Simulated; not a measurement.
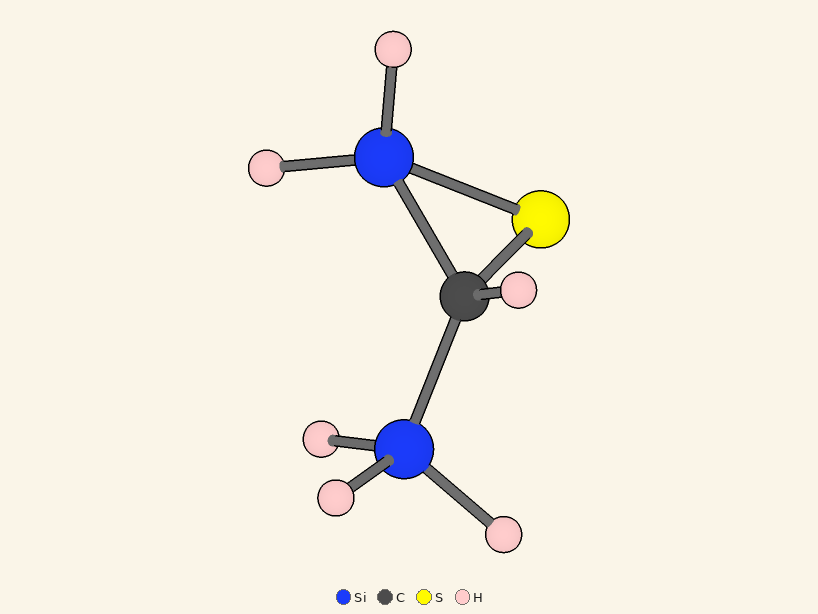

The picture comes from a calculation with the program.

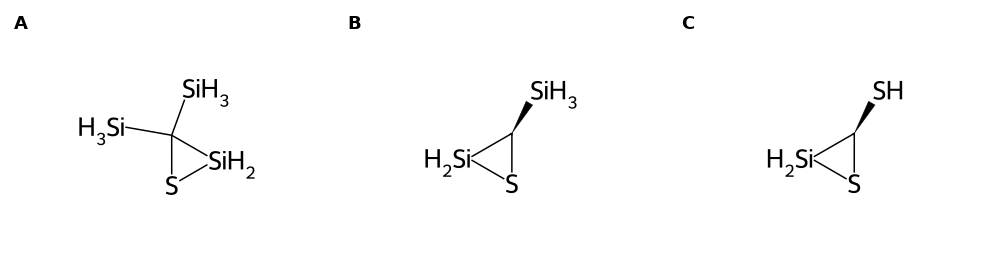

### The first picture shows one of the molecules drawn in the second. Which?

B, `[SiH3][C@@H]1[SiH2]S1`.

Timing: 3 timed runs behind this (inputs of 8 to 13 atoms) needed 12 to 30 s of wall time each, on 2 to 4 threads of Arm Neoverse V1 or Arm Neoverse V2. The hosts were shared, and the program was a development build.
